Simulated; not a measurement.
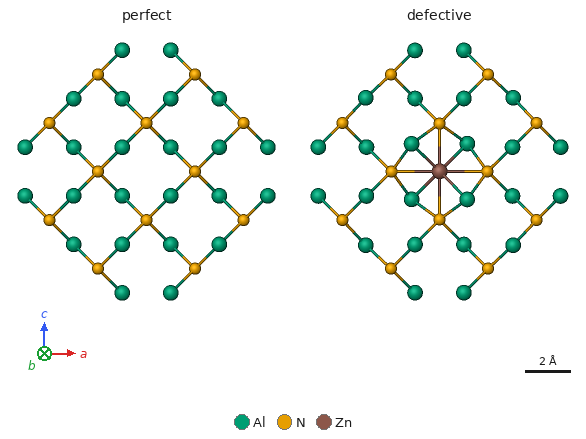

Left: perfect AlN. Right: the same region with one point defect, after relaxing the atoms in a supercell of 64 sites. The picture is a ball-and-stick view of the atoms within 6.0 Å of one point, in a slice 3.4 Å thick across the line of sight, seen along the b axis.

These are results of an electronic-structure code, DFT, PBEsol, PAW, plane waves, not measurements. Set-up: plane-wave cutoff 420 eV; k-point mesh 1 × 1 × 1; mesh shifted by (0.25, 0.25, 0.25); collinear spin. Fermi-Dirac smearing of 0.01 eV. A uniform background neutralises the charged cell. The axes drawn are those of the host's conventional cell.

> What kind of defect was made?

An extra zinc atom is put between the host's atoms (an interstitial).

The charge state of the cell is +1.

> How does the lattice respond?

The Zn atom starts with 4 Al at 1.89 to 1.90 Å, 6 N at 2.19 Å around its place and ends with 6 N at 2.15 to 2.17 Å, 4 Al at 2.17 to 2.18 Å. Of the host's atoms, an aluminium atom moves furthest from its site, by 0.28 Å. The cell's net moment is 1.00 μB.

Limits of the set-up: the cell is charged, on a uniform background, and energies carry no finite-size correction.

Run time: the run behind this (65 atoms in its input, 2 SCF iterations) took 55 s of wall time on 7 threads of Arm Neoverse V2. The command was `dft run in.yaml --threads 7 --pin off --max-ram 13300MiB --runs-dir r --events-out ev --progress --plain`. The machine was shared, and the program was a development build.
